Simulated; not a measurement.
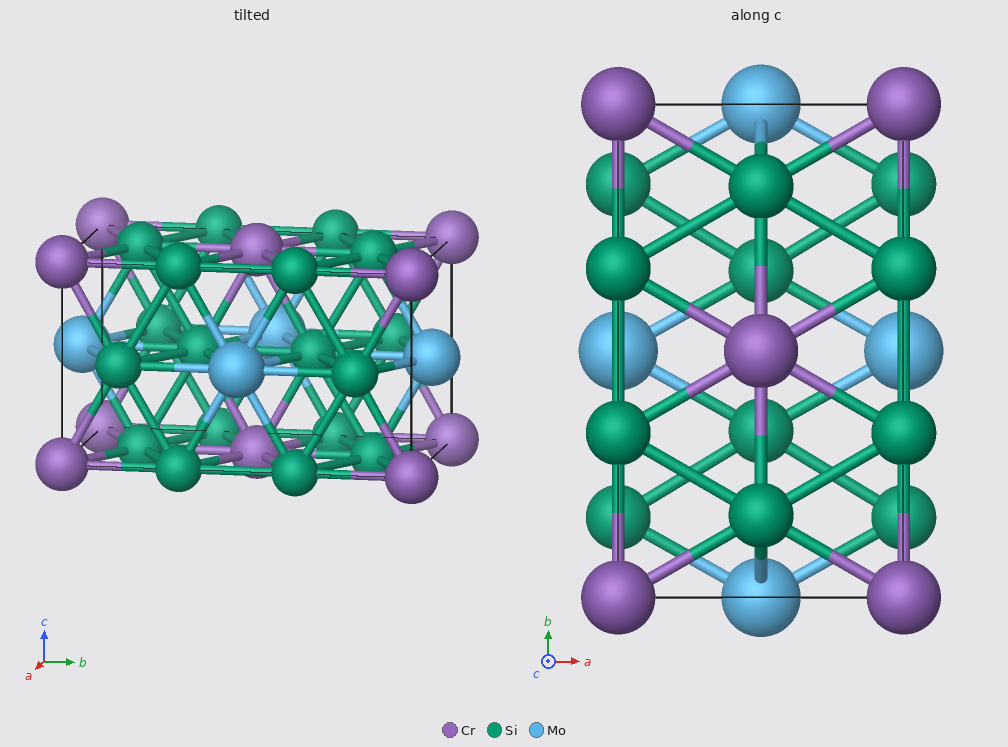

Ball-and-stick drawing of the structure, looking slightly off an axis and along the c axis. The parallelepiped is the conventional unit cell. Cell: a = 4.47 Å, b = 7.72 Å, c = 4.46 Å, α = 90.00°, β = 90.00°, γ = 90.00°.

The structure comes from a structure type filled with these elements by a generator (whether the compound takes this form wasn't checked). Earlier steps of the study may have refined or changed the cell and positions. An electronic-structure calculation with the program was run on it.

Q: Give a description of the structure.

A: Its composition is CrSi$_{4}$Mo. The atoms follow space group Cmmm (No. 65); the Bravais lattice is base-centred orthorhombic. It has 12 atoms to the cell (2 Cr, 8 Si, 2 Mo). The coordination, counted out to bonding distance, is Cr 10, Si 10 and Mo 10. Not all metal-metal contacts are counted.

Level of theory and settings: DFT PBE, scalar-relativistic, plane waves, PAW, 420 eV cutoff, k-points about 0.18 Å⁻¹ apart, Gaussian smearing of 0.1 eV, no spin polarisation (a spin-restricted run, not always the ground state).

Q: What does the calculation say: metal or gapped?

A: A metal: bands cross the Fermi level.

Q: What does a Bader analysis give?

A: Cr +0.44 e; Si -0.15 to -0.09 e; Mo +0.04 e.

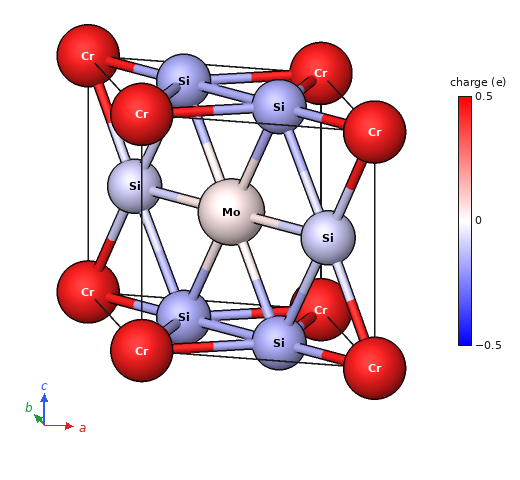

The atoms coloured by those charges. The run's cell of 6 atoms is drawn, so axes and origin can differ from the first picture.

Q: Is the structure in equilibrium?

A: Yes. All forces vanish to within 0.01 eV/Å. The pressure is 0.0 GPa, close to zero.

Timing: the PBE single point behind this (6 atoms in its input) took 1.9 min (wall time) on one thread of Intel Xeon at 2.7 GHz, with a peak memory of 0.74 GiB. Launch command: `dft run input.yaml --threads 1 --pin off --max-ram 2560MiB --backend cpu --events-out ev --progress --plain --runs-dir out`. The host was shared, and the program was a development build.
